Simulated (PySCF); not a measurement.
**C2H4BrClSi: core binding energies at several levels of theory**

How much do the core binding energies of C2H4BrClSi (`Cl[C@]1(Br)C[SiH2]1`) depend on the level of theory, and what does each level cost?

Computed with PySCF 2.14.0, with density-fitted response routines of our own, on a single molecule in the gas phase. Atoms count from 0, in the outputs and in this text.

### 1 Starting geometry

9 atoms, charge 0, multiplicity 1; geometry from: GFN2-xTB. The atoms were then displaced at random by about 0.01 Å, so the start is not that level's minimum.

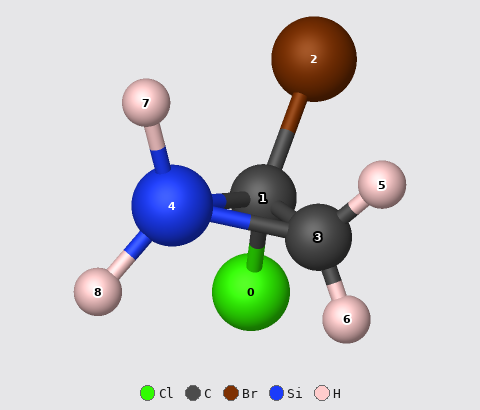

The starting geometry (chlorine green, carbon dark grey, bromine brown, silicon blue, hydrogen pink), atoms numbered; sticks join atoms by distance.

### 2 Relaxing the molecule at PBE0-D3(BJ)/def2-SVP

The job: settings as JSON, then the geometry in Å.

```
{"job": {"xc": "PBE0", "basis": "def2-SVP", "d3": "d3bj", "grid": 1, "shake": 0.01, "kind": "geom"}, "charge": 0, "multiplicity": 1}
Cl    -1.743350    -0.963450    -1.263190
C     -0.765850    -0.354910     0.061610
Br    -1.753910    -0.420000     1.751930
C      0.010090     0.959110    -0.200380
Si     1.141280    -0.520420     0.026050
H     -0.120610     1.715910     0.571790
H     -0.171360     1.380800    -1.179520
H      1.782190    -0.674900     1.328250
H      1.679340    -1.139300    -1.130280
```

Run with:

```sh
$ OMP_NUM_THREADS=1 python probes_run.py task.json out
```

One launch serves the whole session: the jobs run in the order shown.

Output:

```text
step   0  E = -3401.14990086  max force = 0.032034
step   1  E = -3401.14977368  max force = 0.016925
step   2  E = -3401.15264646  max force = 0.010423
step   3  E = -3401.15378718  max force = 0.002562
step   4  E = -3401.15387620  max force = 0.001190
step   5  E = -3401.15388812  max force = 0.000340
optimisation converged
```

Run time: 48 s. Hardware: 1 thread of Arm Neoverse V1, shared host; peak memory 0.46 GiB.

Along the way: (the energy doesn't fall at every step)

| step | energy from step 0 (eV) | largest force component (eV/Å) |
| --- | --- | --- |
| 0 | 0.0000 | 1.6473 |
| 1 | 0.0035 | 0.8703 |
| 2 | -0.0747 | 0.5360 |
| 3 | -0.1058 | 0.1317 |
| 4 | -0.1082 | 0.0612 |
| 5 | -0.1085 | 0.0175 |

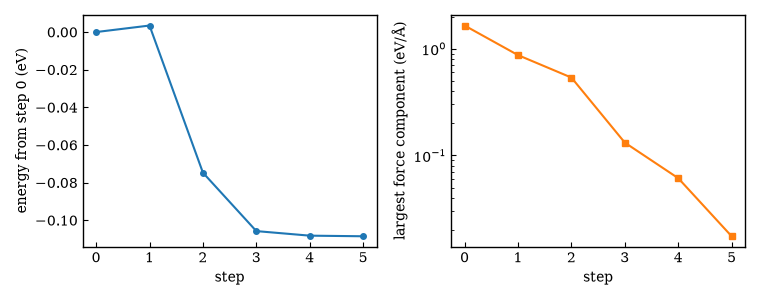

Energy and force, step by step.

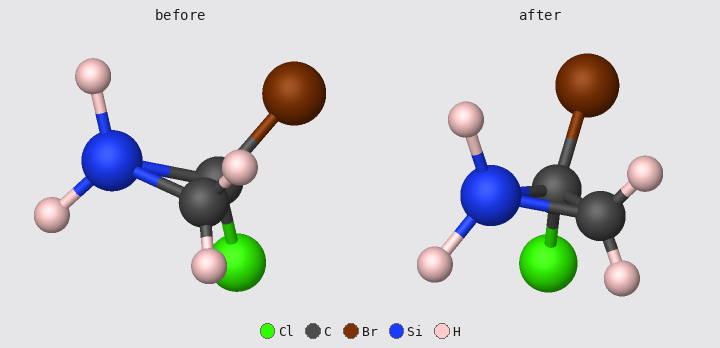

Before and after, at one scale.

Distances of close pairs at the start and the end, largest changes first:

| bond | before (Å) | after (Å) | change (Å) |
| --- | --- | --- | --- |
| Si4–H8 | 1.418 | 1.482 | +0.064 |
| C1–Si4 | 1.915 | 1.874 | -0.041 |
| C1–Br2 | 1.959 | 1.929 | -0.030 |
| C1–C3 | 1.548 | 1.526 | -0.022 |
| Si4–H7 | 1.460 | 1.481 | +0.022 |
| C3–H6 | 1.081 | 1.096 | +0.015 |
| Cl0–C1 | 1.755 | 1.764 | +0.009 |
| C3–H5 | 1.089 | 1.095 | +0.006 |

The next job starts from the end point, and lists it.

| at the end point | value |
| --- | --- |
| point group (found at 0.08 Å tolerance) | C1 |
| rotational constants (GHz, main isotopes) | 2.455, 1.513, 1.070 |
| dipole moment (D) | 2.31 |

### 3 Core-electron binding energies: SCAN, X2C

The job: settings as JSON, then the geometry in Å.

```
{"job": {"kind": "xps"}, "charge": 0, "multiplicity": 1}
Cl    -1.049521    -1.711718    -1.243632
C     -0.415284    -0.745926     0.089146
Br    -0.839415    -1.479656     1.821708
C     -0.613200     0.761687    -0.044254
Si     1.176769     0.215952    -0.135032
H     -0.974465     1.279890     0.850684
H     -1.122120     1.081018    -0.960808
H      2.052080     0.415916     1.043198
H      1.838992     0.161893    -1.459270
```

Method: delta-SCF UKS SCAN, pcX-2 on the ionised atom, pcseg-1 elsewhere, spin-free X2C.

Output:

```text
ground state, core basis on atom 0 (Cl), 153 functions
  cycle   1  E = -3428.86050698  |g| = 3.78e-01
  cycle   2  E = -3428.82226339  |g| = 5.03e-01
  cycle   3  E = -3428.89551101  |g| = 5.97e-02
  cycle   4  E = -3428.89636324  |g| = 3.61e-02
  cycle   5  E = -3428.89664886  |g| = 1.42e-02
  cycle   6  E = -3428.89669711  |g| = 3.94e-03
  cycle   7  E = -3428.89670255  |g| = 8.88e-04
  cycle   8  E = -3428.89669976  |g| = 2.80e-04
  E(ground) = -3429.06568049 Eh
hole in Cl 1s of atom 0
  cycle   1  E = -3323.68855861  |g| = 5.47e+00
  cycle   2  E = -3323.41682012  |g| = 2.43e+00
  cycle   3  E = -3323.62268531  |g| = 1.47e+00
  cycle   4  E = -3324.87527919  |g| = 3.51e-01
  cycle   5  E = -3324.89119901  |g| = 3.12e-01
  cycle   6  E = -3324.94039715  |g| = 5.95e-02
  cycle   7  E = -3324.94203815  |g| = 2.40e-02
  cycle   8  E = -3324.94233506  |g| = 7.78e-03
  cycle   9  E = -3324.94236951  |g| = 1.89e-03
  cycle  10  E = -3324.94237054  |g| = 3.93e-04
  E(ion) = -3325.11750716 Eh   <S^2> = 0.7529   hole on atom = 1.000   binding energy = 2828.574 eV
hole in Cl 2p of atom 0
  cycle   1  E = -3420.82441081  |g| = 1.70e+00
  cycle   2  E = -3420.10907002  |g| = 1.64e+00
  cycle   3  E = -3420.97267962  |g| = 7.09e-01
  cycle   4  E = -3421.26407758  |g| = 2.63e-01
  cycle   5  E = -3421.28759498  |g| = 1.45e-01
  cycle   6  E = -3421.29815571  |g| = 3.13e-02
  cycle   7  E = -3421.29861290  |g| = 1.30e-02
  cycle   8  E = -3421.29870423  |g| = 3.57e-03
  cycle   9  E = -3421.29871424  |g| = 6.28e-04
  cycle  10  E = -3421.29871318  |g| = 3.30e-04
  E(ion) = -3421.47401496 Eh   <S^2> = 0.7525   hole on atom = 1.001   binding energy = 206.580 eV
  2p3/2 = 205.978 eV   2p1/2 = 207.632 eV
ground state, core basis on atom 1 (C), 142 functions
  cycle   1  E = -3428.71877873  |g| = 5.95e-02
  cycle   2  E = -3428.71862115  |g| = 3.22e-02
  cycle   3  E = -3428.71849402  |g| = 3.93e-02
  cycle   4  E = -3428.71889649  |g| = 7.55e-03
  cycle   5  E = -3428.71891131  |g| = 9.57e-04
  cycle   6  E = -3428.71891273  |g| = 2.29e-04
  E(ground) = -3428.90091506 Eh
hole in C 1s of atom 1
  cycle   1  E = -3417.36240522  |g| = 1.53e+00
  cycle   2  E = -3415.35170261  |g| = 2.56e+00
  cycle   3  E = -3417.84885583  |g| = 4.98e-01
  cycle   4  E = -3417.93551607  |g| = 2.53e-01
  cycle   5  E = -3417.96761298  |g| = 6.05e-02
  cycle   6  E = -3417.96938715  |g| = 2.16e-02
  cycle   7  E = -3417.96964771  |g| = 6.98e-03
  cycle   8  E = -3417.96969341  |g| = 3.07e-03
  cycle   9  E = -3417.96970662  |g| = 1.82e-03
  cycle  10  E = -3417.96971275  |g| = 6.74e-04
  cycle  11  E = -3417.96970885  |g| = 4.17e-04
  E(ion) = -3418.14545558 Eh   <S^2> = 0.7894   hole on atom = 1.000   binding energy = 292.671 eV
ground state, core basis on atom 3 (C), 142 functions
  cycle   1  E = -3428.71377823  |g| = 5.70e-02
  cycle   2  E = -3428.71374519  |g| = 1.81e-02
  cycle   3  E = -3428.71367538  |g| = 2.38e-02
  cycle   4  E = -3428.71383086  |g| = 3.11e-03
  cycle   5  E = -3428.71383104  |g| = 8.90e-04
  cycle   6  E = -3428.71383027  |g| = 9.21e-05
  E(ground) = -3428.89652191 Eh
hole in C 1s of atom 3
  cycle   1  E = -3417.44357313  |g| = 1.52e+00
  cycle   2  E = -3416.28351518  |g| = 2.09e+00
  cycle   3  E = -3417.92489725  |g| = 4.57e-01
  cycle   4  E = -3417.94657735  |g| = 4.10e-01
  cycle   5  E = -3418.02978971  |g| = 8.04e-02
  cycle   6  E = -3418.03253025  |g| = 1.69e-02
  cycle   7  E = -3418.03269199  |g| = 6.26e-03
  cycle   8  E = -3418.03272050  |g| = 2.10e-03
  cycle   9  E = -3418.03272328  |g| = 1.19e-03
  cycle  10  E = -3418.03272748  |g| = 4.85e-04
  E(ion) = -3418.21260991 Eh   <S^2> = 0.7721   hole on atom = 1.000   binding energy = 290.724 eV
ground state, core basis on atom 4 (Si), 153 functions
  cycle   1  E = -3428.80765624  |g| = 2.87e-01
  cycle   2  E = -3428.80769859  |g| = 3.75e-02
  cycle   3  E = -3428.80758876  |g| = 3.42e-02
  cycle   4  E = -3428.80780366  |g| = 1.29e-02
  cycle   5  E = -3428.80785087  |g| = 2.93e-03
  cycle   6  E = -3428.80785085  |g| = 3.73e-04
  E(ground) = -3428.94860110 Eh
hole in Si 1s of atom 4
  cycle   1  E = -3359.85659201  |g| = 4.35e+00
  cycle   2  E = -3359.33573138  |g| = 2.38e+00
  cycle   3  E = -3359.96274333  |g| = 1.12e+00
  cycle   4  E = -3360.84923006  |g| = 3.55e-01
  cycle   5  E = -3360.90290316  |g| = 2.16e-01
  cycle   6  E = -3360.92252543  |g| = 9.81e-02
  cycle   7  E = -3360.92792867  |g| = 1.44e-02
  cycle   8  E = -3360.92805348  |g| = 5.26e-03
  cycle   9  E = -3360.92807065  |g| = 2.20e-03
  cycle  10  E = -3360.92807278  |g| = 6.59e-04
  cycle  11  E = -3360.92807602  |g| = 3.65e-04
  E(ion) = -3361.07540011 Eh   <S^2> = 0.7536   hole on atom = 1.000   binding energy = 1846.924 eV
hole in Si 2p of atom 4
  cycle   1  E = -3424.51488415  |g| = 1.24e+00
  cycle   2  E = -3423.93612640  |g| = 1.38e+00
  cycle   3  E = -3424.71891554  |g| = 4.18e-01
  cycle   4  E = -3424.84010224  |g| = 1.28e-01
  cycle   5  E = -3424.84328927  |g| = 1.02e-01
  cycle   6  E = -3424.84886979  |g| = 2.12e-02
  cycle   7  E = -3424.84907524  |g| = 1.01e-02
  cycle   8  E = -3424.84913063  |g| = 2.16e-03
  cycle   9  E = -3424.84913307  |g| = 6.68e-04
  cycle  10  E = -3424.84913539  |g| = 3.83e-04
  E(ion) = -3425.00014196 Eh   <S^2> = 0.7528   hole on atom = 1.002   binding energy = 107.443 eV
  2p3/2 = 107.213 eV   2p1/2 = 107.836 eV
```

Run time: 31 s. Hardware: 1 thread of Arm Neoverse V1, shared host; peak memory 0.45 GiB.

The holes in one table. −ε is the ground-state orbital energy:

| hole | stands for | environment | ΔSCF (eV; 2p as the shell's mean) | −ε (eV) | ⟨S²⟩ |
| --- | --- | --- | --- | --- | --- |
| Cl1s on Cl0 | Cl0 | chlorine bonded to C | 2828.57 | 2763.8 | 0.753 |
| Cl2p on Cl0 | Cl0 | chlorine bonded to C | 206.53 | 193.6 | 0.752 |
| C1s on C1 | C1 | three-membered-ring carbon bearing a halogen | 292.67 | 276.7 | 0.789 |
| C1s on C3 | C3 | three-membered-ring carbon | 290.72 | 274.3 | 0.772 |
| Si1s on Si4 | Si4 | silicon bonded to 2 C, 2 H, in a 3-membered ring | 1846.92 | 1794.1 | 0.754 |
| Si2p on Si4 | Si4 | silicon bonded to 2 C, 2 H, in a 3-membered ring | 107.42 | 96.9 | 0.753 |

With the spin-orbit splitting: Cl0 2p3/2 205.98, 2p1/2 207.63 eV; Si4 2p3/2 107.21, 2p1/2 107.84 eV. The table gives each 2p level as the mean over the whole 2p shell (two parts 2p3/2, one part 2p1/2), which differs a little from the single hole in the log.

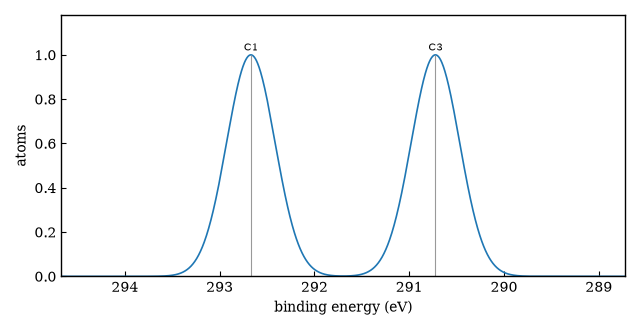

The C1s photoelectron lines, weighted by the number of atoms. Lines are broadened to a width of 0.60 eV (Gaussian).

### 4 Core holes by ΔSCF: B3LYP, X2C

The job, as its differences from that of step 3:

```diff
@@ -1,2 +1,2 @@
-{"job": {"kind": "xps"}, "charge": 0, "multiplicity": 1}
+{"job": {"kind": "xps", "xc": "B3LYP"}, "charge": 0, "multiplicity": 1}
 Cl    -1.049521    -1.711718    -1.243632
```

Method: delta-SCF UKS B3LYP, pcX-2 on the ionised atom, pcseg-1 elsewhere, spin-free X2C.

Output:

```text
ground state, core basis on atom 0 (Cl), 153 functions
  cycle   1  E = -3428.93988236  |g| = 3.77e-01
  cycle   2  E = -3428.90935018  |g| = 5.29e-01
  cycle   3  E = -3428.97702533  |g| = 8.36e-02
  cycle   4  E = -3428.97854994  |g| = 3.70e-02
  cycle   5  E = -3428.97889029  |g| = 1.14e-02
  cycle   6  E = -3428.97892630  |g| = 1.73e-03
  cycle   7  E = -3428.97892572  |g| = 5.56e-04
  cycle   8  E = -3428.97892573  |g| = 8.28e-05
  E(ground) = -3428.98247594 Eh
hole in Cl 1s of atom 0
  cycle   1  E = -3323.86130755  |g| = 5.52e+00
  cycle   2  E = -3323.89964336  |g| = 2.34e+00
  cycle   3  E = -3324.37688948  |g| = 1.17e+00
  cycle   4  E = -3325.02660994  |g| = 4.13e-01
  cycle   5  E = -3325.08979010  |g| = 2.43e-01
  cycle   6  E = -3325.11803857  |g| = 3.77e-02
  cycle   7  E = -3325.11866343  |g| = 1.84e-02
  cycle   8  E = -3325.11884275  |g| = 3.16e-03
  cycle   9  E = -3325.11884862  |g| = 7.60e-04
  cycle  10  E = -3325.11884974  |g| = 1.44e-04
  E(ion) = -3325.12249001 Eh   <S^2> = 0.7514   hole on atom = 1.000   binding energy = 2826.174 eV
hole in Cl 2p of atom 0
  cycle   1  E = -3420.92662456  |g| = 1.66e+00
  cycle   2  E = -3420.57006980  |g| = 1.49e+00
  cycle   3  E = -3421.23321394  |g| = 5.27e-01
  cycle   4  E = -3421.37756984  |g| = 2.08e-01
  cycle   5  E = -3421.39481972  |g| = 9.05e-02
  cycle   6  E = -3421.39880400  |g| = 1.99e-02
  cycle   7  E = -3421.39900220  |g| = 5.67e-03
  cycle   8  E = -3421.39902035  |g| = 1.25e-03
  cycle   9  E = -3421.39902137  |g| = 2.82e-04
  E(ion) = -3421.40263543 Eh   <S^2> = 0.7536   hole on atom = 1.001   binding energy = 206.258 eV
  2p3/2 = 205.540 eV   2p1/2 = 207.198 eV
ground state, core basis on atom 1 (C), 142 functions
  cycle   1  E = -3428.79780138  |g| = 4.69e-02
  cycle   2  E = -3428.79737493  |g| = 4.82e-02
  cycle   3  E = -3428.79782780  |g| = 2.40e-02
  cycle   4  E = -3428.79797482  |g| = 1.94e-03
  cycle   5  E = -3428.79797529  |g| = 4.05e-04
  E(ground) = -3428.80157013 Eh
hole in C 1s of atom 1
  cycle   1  E = -3417.44743871  |g| = 1.54e+00
  cycle   2  E = -3415.71931328  |g| = 2.47e+00
  cycle   3  E = -3417.96765123  |g| = 4.05e-01
  cycle   4  E = -3418.02832080  |g| = 1.87e-01
  cycle   5  E = -3418.04614926  |g| = 3.33e-02
  cycle   6  E = -3418.04669042  |g| = 1.04e-02
  cycle   7  E = -3418.04675059  |g| = 2.75e-03
  cycle   8  E = -3418.04676284  |g| = 1.21e-03
  cycle   9  E = -3418.04676605  |g| = 5.55e-04
  cycle  10  E = -3418.04676710  |g| = 1.07e-04
  E(ion) = -3418.05033526 Eh   <S^2> = 0.7693   hole on atom = 1.000   binding energy = 292.556 eV
ground state, core basis on atom 3 (C), 142 functions
  cycle   1  E = -3428.79440978  |g| = 4.83e-02
  cycle   2  E = -3428.79411052  |g| = 4.43e-02
  cycle   3  E = -3428.79446236  |g| = 2.24e-02
  cycle   4  E = -3428.79457889  |g| = 6.34e-03
  cycle   5  E = -3428.79458971  |g| = 6.81e-04
  cycle   6  E = -3428.79459196  |g| = 8.50e-05
  E(ground) = -3428.79806077 Eh
hole in C 1s of atom 3
  cycle   1  E = -3417.53050453  |g| = 1.52e+00
  cycle   2  E = -3416.63859497  |g| = 1.98e+00
  cycle   3  E = -3418.04887285  |g| = 3.56e-01
  cycle   4  E = -3418.06907615  |g| = 2.90e-01
  cycle   5  E = -3418.11014615  |g| = 4.96e-02
  cycle   6  E = -3418.11127162  |g| = 9.57e-03
  cycle   7  E = -3418.11132835  |g| = 2.23e-03
  cycle   8  E = -3418.11133531  |g| = 1.04e-03
  cycle   9  E = -3418.11133425  |g| = 4.60e-04
  E(ion) = -3418.11478417 Eh   <S^2> = 0.7618   hole on atom = 1.000   binding energy = 290.707 eV
ground state, core basis on atom 4 (Si), 153 functions
  cycle   1  E = -3428.86104079  |g| = 1.64e-01
  cycle   2  E = -3428.86112338  |g| = 3.58e-02
  cycle   3  E = -3428.86114866  |g| = 2.29e-02
  cycle   4  E = -3428.86123151  |g| = 8.07e-03
  cycle   5  E = -3428.86124818  |g| = 1.65e-03
  cycle   6  E = -3428.86125043  |g| = 2.60e-04
  E(ground) = -3428.86477935 Eh
hole in Si 1s of atom 4
  cycle   1  E = -3359.94911655  |g| = 4.39e+00
  cycle   2  E = -3359.95302527  |g| = 2.17e+00
  cycle   3  E = -3360.59813033  |g| = 8.20e-01
  cycle   4  E = -3360.98528898  |g| = 2.89e-01
  cycle   5  E = -3361.03522204  |g| = 8.76e-02
  cycle   6  E = -3361.03817115  |g| = 3.99e-02
  cycle   7  E = -3361.03887117  |g| = 1.50e-02
  cycle   8  E = -3361.03898735  |g| = 3.13e-03
  cycle   9  E = -3361.03899726  |g| = 5.33e-04
  cycle  10  E = -3361.03899819  |g| = 2.15e-04
  E(ion) = -3361.04251022 Eh   <S^2> = 0.7524   hole on atom = 1.000   binding energy = 1845.538 eV
hole in Si 2p of atom 4
  cycle   1  E = -3424.57629998  |g| = 1.23e+00
  cycle   2  E = -3424.36485706  |g| = 1.17e+00
  cycle   3  E = -3424.86138851  |g| = 2.79e-01
  cycle   4  E = -3424.91125840  |g| = 8.83e-02
  cycle   5  E = -3424.91438630  |g| = 4.88e-02
  cycle   6  E = -3424.91556652  |g| = 1.11e-02
  cycle   7  E = -3424.91562783  |g| = 3.95e-03
  cycle   8  E = -3424.91563716  |g| = 9.76e-04
  cycle   9  E = -3424.91563937  |g| = 3.76e-04
  E(ion) = -3424.91915657 Eh   <S^2> = 0.7551   hole on atom = 1.002   binding energy = 107.366 eV
  2p3/2 = 107.140 eV   2p1/2 = 107.759 eV
```

Run time: 50 s. Hardware: 1 thread of Arm Neoverse V1, shared host; peak memory 0.61 GiB.

Binding energies by hole, beside the orbital energy of the ground state; the difference holds orbital relaxation and, for a density functional, its self-interaction error:

| hole | stands for | environment | ΔSCF (eV; 2p as the shell's mean) | −ε (eV) | ⟨S²⟩ |
| --- | --- | --- | --- | --- | --- |
| Cl1s on Cl0 | Cl0 | chlorine bonded to C | 2826.17 | 2772.3 | 0.751 |
| Cl2p on Cl0 | Cl0 | chlorine bonded to C | 206.09 | 196.4 | 0.754 |
| C1s on C1 | C1 | three-membered-ring carbon bearing a halogen | 292.56 | 280.0 | 0.769 |
| C1s on C3 | C3 | three-membered-ring carbon | 290.71 | 277.6 | 0.762 |
| Si1s on Si4 | Si4 | silicon bonded to 2 C, 2 H, in a 3-membered ring | 1845.54 | 1803.6 | 0.752 |
| Si2p on Si4 | Si4 | silicon bonded to 2 C, 2 H, in a 3-membered ring | 107.35 | 99.5 | 0.755 |

With the spin-orbit splitting: Cl0 2p3/2 205.54, 2p1/2 207.20 eV; Si4 2p3/2 107.14, 2p1/2 107.76 eV. The table gives each 2p level as the mean over the whole 2p shell (two parts 2p3/2, one part 2p1/2), which differs a little from the single hole in the log.

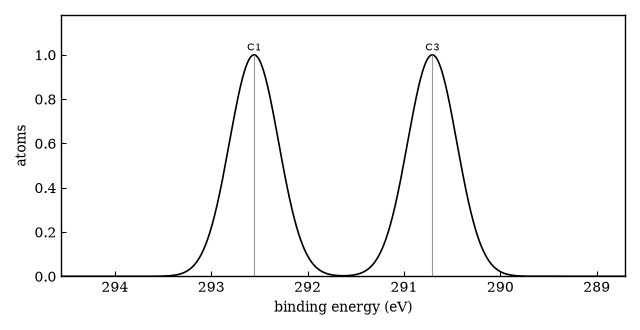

The C1s photoelectron lines, weighted by the number of atoms. Lines are broadened to a width of 0.60 eV (Gaussian).

[end of part 1 of 4]
